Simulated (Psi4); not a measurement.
Geometry relaxation, with input and output: GaCl (part 1 of 2)

GaCl, SMILES [Cl][Ga], computed with wB97X-D/def2-SVPD, RKS (Psi4 1.11).

The geometry comes from this level: PBE0-D4/def2-TZVP.

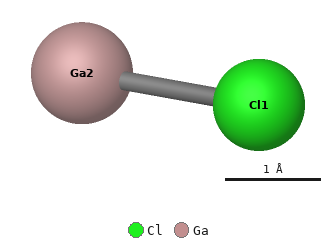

The structure as given in the input (ball-and-stick view, seen at a tilt; atoms are numbered from 1 in the order of the input). Sticks mark near contacts.

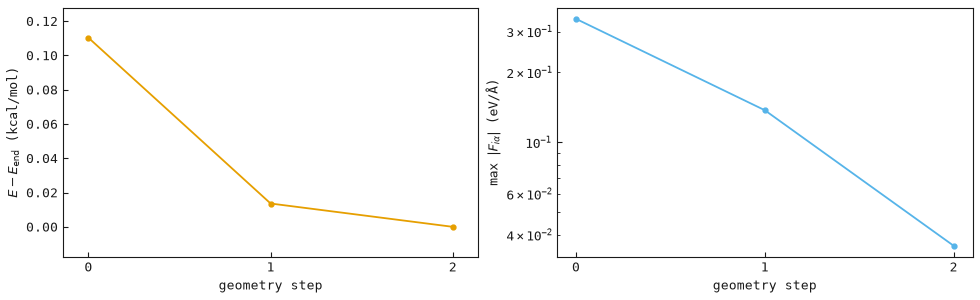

Progress of the relaxation, step by step (steps are counted from 0). After 2 geometry steps the energy has fallen by 0.11 kcal/mol. Largest force component: 0.34 eV/Å at the start, 0.036 eV/Å at the end. The largest moves after the best rigid fit, 0.014 Å, are those of Cl1 and Ga2. By element the largest moves are Cl 0.014 Å, Ga 0.014 Å. Distances before and after: Cl1–Ga2 2.216 → 2.244 Å. (Atoms are counted from 1 in the order of the input.)

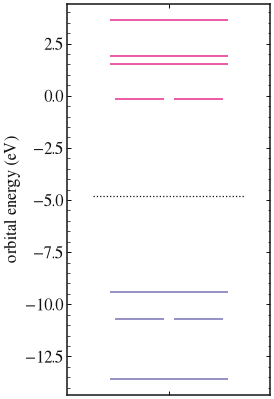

Orbital energies near the frontier; the dotted line parts filled from empty levels, and levels within 0.02 eV of each other stand side by side. Highest filled −9.42 eV, lowest empty −0.17 eV, 9.25 eV apart.

These pictures come from the run below.

**Input (job.py)**
```python
import psi4

psi4.set_memory(1600000000)
psi4.set_num_threads(1)
psi4.core.set_output_file('clga.out', False)

m = psi4.geometry("""
0 1
Cl     0.00000000     0.00000000    -0.04452195
Ga     0.00000000     0.00000000     4.14258202
units au
symmetry c1
""")

psi4.set_options({
    'basis': 'def2-SVPD',
})

e_tot, wfn = psi4.optimize('WB97X-D', return_wfn=True)
print(f'total energy {e_tot:.8f} hartree = {e_tot * 27.211386:.5f} eV')
m.save_xyz_file('final.xyz', False)
```

Run as:
```bash
python job.py
```

**The program's output**
```
gradient() will perform analytic gradient computation.

   => Loading Basis Set <=

    Name: DEF2-SVPD
    Role: ORBITAL
    Keyword: BASIS

   => WB97X-D: Empirical Dispersion <=

    Chai and Head-Gordon Dispersion Correction

        s6 =       1.000000

         ---------------------------------------------------------
                                   SCF
                              RKS Reference
                        1 Threads,   1525 MiB Core
         ---------------------------------------------------------

  ==> Geometry <==

    Molecular point group: c1
    Full point group: C_inf_v

    Geometry (in Bohr), charge = 0, multiplicity = 1:

       Center              X                  Y                   Z               Mass
    ------------   -----------------  -----------------  -----------------  -----------------
         CL           0.000000000000     0.000000000000    -2.777805826954    34.968852682000
         GA           0.000000000000     0.000000000000     1.409298143046    68.925573500000

  Running in c1 symmetry.

  Rotational constants: A = ************  B =      0.14801  C =      0.14801 [cm^-1]
  Rotational constants: A = ************  B =   4437.29110  C =   4437.29110 [MHz]
  Nuclear repulsion =  125.862649644212212

  Charge       = 0
  Multiplicity = 1
  Electrons    = 48
  Nalpha       = 24
  Nbeta        = 24

  ==> Algorithm <==

  SCF Algorithm Type is DF.
  DIIS enabled.
  MOM disabled.
  Fractional occupation disabled.
  Guess Type is SAD.
  Energy threshold   = 1.00e-08
  Density threshold  = 1.00e-08
  Integral threshold = 1.00e-12

  ==> Primary Basis <==

  Basis Set: DEF2-SVPD
    Blend: DEF2-SVPD
    Number of shells: 25
    Number of basis functions: 65
    Number of Cartesian functions: 71
    Spherical Harmonics?: true
    Max angular momentum: 2

  ==> DFT Potential <==

   => LibXC <=

    Version 7.1.2

   => Composite Functional: WB97X-D <=

    wB97X-D Hyb-GGA Exchange-Correlation Functional

    Deriv               =              1
    GGA                 =           TRUE
    Meta                =          FALSE

    Exchange Hybrid     =           TRUE
    MP2 Hybrid          =          FALSE

   => Exchange-Correlation Functionals <=

    1.0000   wB97X-D range-separated functional

   => Exact (HF) Exchange <=

    0.7780            HF,LR [omega = 0.2000]
    0.2220               HF

   => LibXC Density Thresholds  <==

    XC_HYB_GGA_XC_WB97X_D:  1.00E-14

   => Molecular Quadrature <=

    Radial Scheme          =       TREUTLER
    Pruning Scheme         =           NONE
    Nuclear Scheme         =       TREUTLER

    Blocking Scheme        =         OCTREE
    BS radius alpha        =              1
    Pruning alpha          =              1
    Radial Points          =             75
    Spherical Points       =            302
    Total Points           =          43778
    Total Blocks           =            425
    Max Points             =            255
    Max Functions          =             64
    Weights Tolerance      =       1.00E-15

   => Loading Basis Set <=

    Name: (DEF2-SVPD AUX)
    Role: JKFIT
    Keyword: DF_BASIS_SCF

  ==> Integral Setup <==

  DFHelper Memory: AOs need 0.039 GiB; user supplied 1.051 GiB.
  SCF_SUBTYPE=INCORE selected. In-core MEM_DF algorithm will be used.
  Using in-core AOs.

  ==> MemDFJK: Density-Fitted J/K Matrices <==

    J tasked:                   Yes
    K tasked:                   Yes
    wK tasked:                  Yes
    Omega:                2.000E-01
    Memory [MiB]:              1075
    Algorithm:                 Core
    Schwarz Cutoff:           1E-12
    Mask sparsity (%):       1.4201
    Fitting Condition:        1E-10

   => Auxiliary Basis Set <=

  Basis Set: (DEF2-SVPD AUX)
    Blend: DEF2-UNIVERSAL-JKFIT
    Number of shells: 98
    Number of basis functions: 394
    Number of Cartesian functions: 526
    Spherical Harmonics?: true
    Max angular momentum: 5

  Cached 100.0% of DFT collocation blocks in 0.067 [GiB].

  Minimum eigenvalue in the overlap matrix is 2.8364266900E-03.
  Reciprocal condition number of the overlap matrix is 6.5514345362E-04.
    Using symmetric orthogonalization.

  ==> Pre-Iterations <==

  SCF Guess: Superposition of Atomic Densities via on-the-fly atomic UHF (no occupation information).

   -------------------------
    Irrep   Nso     Nmo
   -------------------------
     A         65      65
   -------------------------
    Total      65      65
   -------------------------

  ==> Iterations <==

                           Total Energy        Delta E     RMS |[F,P]|

   @DF-RKS iter SAD: -2380.79353114251762   -2.38079e+03   0.00000e+00
   @DF-RKS iter   1: -2383.19384259722801   -2.40031e+00   3.74362e-02 DIIS/ADIIS
   @DF-RKS iter   2: -2368.31251050777018    1.48813e+01   1.28892e-01 ADIIS
   @DF-RKS iter   3: -2384.09996189267531   -1.57875e+01   3.04899e-02 DIIS/ADIIS
   @DF-RKS iter   4: -2384.79246979377695   -6.92508e-01   1.10688e-03 DIIS/ADIIS
   @DF-RKS iter   5: -2384.79439846104788   -1.92867e-03   4.29570e-04 DIIS/ADIIS
   @DF-RKS iter   6: -2384.79487484955644   -4.76389e-04   9.18001e-05 DIIS
   @DF-RKS iter   7: -2384.79489961408126   -2.47645e-05   2.78612e-05 DIIS
   @DF-RKS iter   8: -2384.79490229784915   -2.68377e-06   7.07079e-06 DIIS
   @DF-RKS iter   9: -2384.79490260514285   -3.07294e-07   1.62200e-06 DIIS
   @DF-RKS iter  10: -2384.79490262818763   -2.30448e-08   1.71550e-07 DIIS
   @DF-RKS iter  11: -2384.79490262844547   -2.57842e-10   3.24835e-08 DIIS
   @DF-RKS iter  12: -2384.79490262845002   -4.54747e-12   2.91457e-09 DIIS
  Energy and wave function converged.

  ==> Post-Iterations <==

   Electrons on quadrature grid:
      Ntotal   =   47.9999999176 ; deviation = -8.236e-08

    Orbital Energies [Eh]
    ---------------------

    Doubly Occupied:

       1A   -372.796348     2A   -101.655908     3A    -46.090461
       4A    -40.832875     5A    -40.832875     6A    -40.831306
       7A     -9.561436     8A     -7.310828     9A     -7.308033
      10A     -7.308033    11A     -5.633707    12A     -3.911505
      13A     -3.911505    14A     -3.906513    15A     -0.956875
      16A     -0.951949    17A     -0.951945    18A     -0.948365
      19A     -0.948365    20A     -0.877510    21A     -0.501073
      22A     -0.396870    23A     -0.396870    24A     -0.344590

    Virtual:

      25A     -0.004535    26A     -0.004535    27A      0.058197
      28A      0.071550    29A      0.132016    30A      0.134711
      31A      0.134711    32A      0.155501    33A      0.155501
      34A      0.170380    35A      0.170380    36A      0.199018
      37A      0.217715    38A      0.320172    39A      0.320177
      40A      0.321249    41A      0.362490    42A      0.362490
      43A      0.377028    44A      0.385897    45A      0.385897
      46A      0.518191    47A      0.518191    48A      0.573745
      49A      0.616565    50A      0.616565    51A      0.679286
      52A      0.884609    53A      1.069419    54A      1.069433
      55A      1.105258    56A      1.105258    57A      1.140365
      58A      1.140365    59A      1.166563    60A      1.478864
      61A      2.150574    62A      2.150577    63A      2.202426
      64A      2.202426    65A      2.235319

    Final Occupation by Irrep:
              A
    DOCC [    24 ]
    NA   [    24 ]
    NB   [    24 ]

  @DF-RKS Final Energy: -2384.79490262845002

   => Energetics <=

    Nuclear Repulsion Energy =            125.8626496442122118
    One-Electron Energy =               -3570.1398812391871616
    Two-Electron Energy =                1136.2950113479089396
    DFT Exchange-Correlation Energy =     -76.8126389375654242
    Empirical Dispersion Energy =          -0.0000434438184182
    VV10 Nonlocal Energy =                  0.0000000000000000
    Total Energy =                      -2384.7949026284495631

Computation Completed

Properties will be evaluated at   0.000000,   0.000000,   0.000000 [a0]

Properties computed using the SCF density matrix

 Multipole Moments:

 ------------------------------------------------------------------------------------
     Multipole            Electronic (a.u.)      Nuclear  (a.u.)        Total (a.u.)
 ------------------------------------------------------------------------------------

 L = 1.  Multiply by 2.5417464519 to convert [e a0] to [Debye]
 Dipole X            :         -0.0000000            0.0000000           -0.0000000
 Dipole Y            :         -0.0000000            0.0000000           -0.0000000
 Dipole Z            :          4.5376808           -3.5344566            1.0032241
 Magnitude           :                                                    1.0032241

 ------------------------------------------------------------------------------------

	total time  =          2 seconds =       0.03 minutes

         ------------------------------------------------------------
                                   SCF GRAD
         ------------------------------------------------------------

  ==> Geometry <==

    Molecular point group: c1
    Full point group: C_inf_v

    Geometry (in Bohr), charge = 0, multiplicity = 1:

       Center              X                  Y                   Z               Mass
    ------------   -----------------  -----------------  -----------------  -----------------
         CL           0.000000000000     0.000000000000    -2.777805826954    34.968852682000
         GA           0.000000000000     0.000000000000     1.409298143046    68.925573500000

  Nuclear repulsion =  125.862649644212212

  ==> Basis Set <==

  Basis Set: DEF2-SVPD
    Blend: DEF2-SVPD
    Number of shells: 25
    Number of basis functions: 65
    Number of Cartesian functions: 71
    Spherical Harmonics?: true
    Max angular momentum: 2

  ==> DFJKGrad: Density-Fitted SCF Gradients <==

    Gradient:                    1
    J tasked:                  Yes
    K tasked:                  Yes
    wK tasked:                 Yes
    Omega:               2.000E-01
    Integrals threads:           1
    Memory [MiB]:             1144
    Schwarz Cutoff:          1E-12
    Fitting Condition:       1E-10

   => Auxiliary Basis Set <=

  Basis Set: (DEF2-SVPD AUX)
    Blend: DEF2-UNIVERSAL-JKFIT
    Number of shells: 98
    Number of basis functions: 394
    Number of Cartesian functions: 526
    Spherical Harmonics?: true
    Max angular momentum: 5

   => Molecular Quadrature <=

    Radial Scheme          =       TREUTLER
    Pruning Scheme         =           NONE
    Nuclear Scheme         =       TREUTLER

    Blocking Scheme        =         OCTREE
    BS radius alpha        =              1
    Pruning alpha          =              1
    Radial Points          =             75
    Spherical Points       =            302
    Total Points           =          43778
    Total Blocks           =            425
    Max Points             =            255
    Max Functions          =             64
    Weights Tolerance      =       1.00E-15

  -Total Gradient:
     Atom            X                  Y                   Z
    ------   -----------------  -----------------  -----------------
       1        0.000000000015     0.000000000046     0.006191965472
       2       -0.000000000015    -0.000000000046    -0.006616331742

	total time  =          0 seconds =       0.00 minutes

    			-----------------------------------------

    			 OPTKING 3.0: for geometry optimizations

    			        with contributions from

    			-----------------------------------------

	                            ===> Fragment 1 <==

	 Z (Atomic Numbers)          Masses                          Geom
	      17.000000            34.968853          0.00000000  0.00000000 -2.77780583
	      31.000000            68.925573          0.00000000  0.00000000  1.40929814

	 - Coordinate -           - BOHR/RAD -       - ANG/DEG -
	 R(1,2)           =         4.187104           2.215720

	        --- Internal Coordinate Step in ANG or DEG, aJ/ANG or AJ/DEG ---
	-------------------------------------------------------------------------------
	           Coordinate      Previous         Force          Change          New
	           ----------      --------        ------          ------        ------
	               R(1,2)       2.21572        0.05276        0.01858       2.23430
	-------------------------------------------------------------------------------

	                                 ==> Convergence Check <==

	Measures of convergence in internal coordinates in au.

	Criteria marked as inactive (o), active & met (*), and active & unmet ( ).

	----------------------------------------------------------------------------------------------~
	   Step    Total Energy     Delta E     Max Force     RMS Force      Max Disp      RMS Disp   ~
	----------------------------------------------------------------------------------------------~
	  Convergence Criteria     1.00e-06 *    3.00e-04 *             o    1.20e-03 *             o~
	----------------------------------------------------------------------------------------------~
	     1   -2384.79490263   -2.38e+03      6.40e-03      6.40e-03 o    3.51e-02      3.51e-02 o  ~
	----------------------------------------------------------------------------------------------

Next Geometry in Ang
	Fragment 1 (Ang)

	   Cl   0.0000000000   0.0000000000  -1.4792391668
	   Ga   0.0000000000   0.0000000000   0.7550560879

    Structure for next step:
    Molecular point group: c1
    Full point group: C_inf_v

    Geometry (in Bohr), charge = 0, multiplicity = 1:

    CL           0.000000000000     0.000000000000    -2.801093269281
    GA           0.000000000000     0.000000000000     1.421112845467

gradient() will perform analytic gradient computation.

  ==> Geometry <==

    Molecular point group: c1
    Full point group: C_inf_v

    Geometry (in Bohr), charge = 0, multiplicity = 1:

       Center              X                  Y                   Z               Mass
    ------------   -----------------  -----------------  -----------------  -----------------
         CL           0.000000000000     0.000000000000    -2.801093269281    34.968852682000
         GA           0.000000000000     0.000000000000     1.421112845467    68.925573500000

  Running in c1 symmetry.

  Rotational constants: A = ************  B =      0.14556  C =      0.14556 [cm^-1]
  Rotational constants: A = ************  B =   4363.81720  C =   4363.81720 [MHz]
  Nuclear repulsion =  124.816265638758310

  Charge       = 0
  Multiplicity = 1
  Electrons    = 48
  Nalpha       = 24
  Nbeta        = 24

  ==> Algorithm <==

  SCF Algorithm Type is DF.
  DIIS enabled.
  MOM disabled.
  Fractional occupation disabled.
  Guess Type is READ.
  Energy threshold   = 1.00e-08
  Density threshold  = 1.00e-08
  Integral threshold = 1.00e-12

   => Molecular Quadrature <=
```

Run time: the Psi4 run behind this (2 atoms in its input) took 6.9 s of wall time on one thread of Intel Xeon 6975P-C (Granite Rapids). The host was shared with other jobs, which can slow a run.
